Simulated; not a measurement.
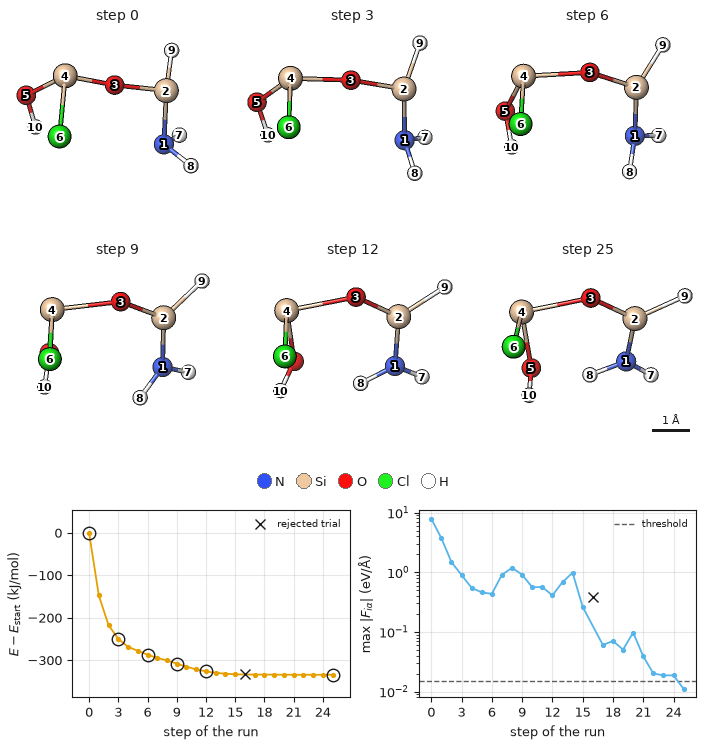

Frames of a relaxation of Si₂NH₄O₂Cl, marked on the history of the run. Style: ball-and-stick. Shown at a tilt.

The run was meant to prepare an end point of a later path (inversion) calculation, from a guessed geometry; whether the relaxed structure still is that end point isn't judged here.

Level of theory: RKS PBE/def2-SVP.

The input:
```yaml
crystal:
  periodic: [false, false, false]
  atoms:
    - { symbol: "N", position_ang: [0.521, -1.8344, 0.4917] }
    - { symbol: Si, position_ang: [0.9531, -0.3725, 1.3139] }
    - { symbol: O, position_ang: [0.1702, 0.7138, 0.5946] }
    - { symbol: Si, position_ang: [-0.4791, 1.8081, -0.1037] }
    - { symbol: O, position_ang: [-0.4827, 1.3809, -1.7363] }
    - { symbol: Cl, position_ang: [-2.5107, 1.3549, 0.3927] }
    - { symbol: H, position_ang: [1.41389, -2.29809, 0.30077] }
    - { symbol: H, position_ang: [0.13078, -2.40996, 1.25292] }
    - { symbol: H, position_ang: [2.3703, -0.1367, 0.9617] }
    - { symbol: H, position_ang: [-0.7582, 0.4764, -1.8679] }
basis:
  gaussian: { orbitals: def2-SVP }
hamiltonian:
  xc: pbe
relax:
  f_tol: 0.015
  max_steps: 40
output:
  orbitals: {}
```

Command:
```bash
dft run input.yaml --threads 2 --pin off --max-ram 3072MiB --backend cpu --events-out ev --progress --plain --runs-dir out
```

Question: Describe the path.

Answer: The atom that moves furthest after the best rigid fit is H8 (2.19 Å). Largest moves by element: H 2.19 Å, O 1.43 Å, Cl 0.78 Å, Si 0.63 Å, N 0.62 Å. Among the contacts that change: O3–Si4 1.451 → 1.924 Å, Si4–O5 1.688 → 1.770 Å, Si2–O3 1.520 → 1.589 Å, N1–Si2 1.732 → 1.676 Å. Among the angles between lasting bonds that change: Si2–O3–Si4 175.5° → 127.1°, Si2–N1–H7 104.7° → 128.4°, N1–Si2–O3 104.5° → 121.9°. Among other motions, groups turn about Si4–O5 by about 55°. The energy falls by 334.0 kJ/mol in 24 accepted moves (25 points after the start). Largest force component: 7.9 eV/Å at the start, 0.011 eV/Å at the end. The line search rejected the trial step at point 16 of the run, counted from 0. From step 0 to 3: Cl6 moves most (0.46 Å), energy −249.4 kJ/mol. From step 3 to 6: H8 moves most (0.58 Å), energy −37.4 kJ/mol. From step 6 to 9: H8 moves most (0.58 Å), energy −20.9 kJ/mol. From step 9 to 12: H8 moves most (0.58 Å), energy −18.4 kJ/mol. From step 12 to 25: H10 moves most (0.49 Å), energy −7.97 kJ/mol.

```tsv
step	E − E(0), kJ/mol	largest force component, eV/Å	note
0	0.00	7.9310	
1	-147.37	3.7360	
2	-217.44	1.4837	
3	-249.43	0.9000	
4	-268.27	0.5482	
5	-277.63	0.4606	
6	-286.79	0.4348	
7	-294.29	0.9110	
8	-300.27	1.1916	
9	-307.68	0.9127	
10	-314.98	0.5617	
11	-321.54	0.5671	
12	-326.06	0.4104	
13	-329.44	0.6862	
14	-331.41	0.9856	
15	-333.14	0.2629	
16	-331.86	0.3873	rejected
17	-333.56	0.0604	
18	-333.61	0.0706	
19	-333.84	0.0505	
20	-333.89	0.0976	
21	-333.97	0.0390	
22	-334.01	0.0201	
23	-334.02	0.0186	
24	-334.03	0.0187	
25	-334.03	0.0110
```

The PBE/def2-SVP relaxation behind this (10 atoms in its input) needed 85 s (wall time) on 2 threads of Arm Neoverse V1, with a peak memory of 0.16 GiB. The host was shared, and the program was a development build.
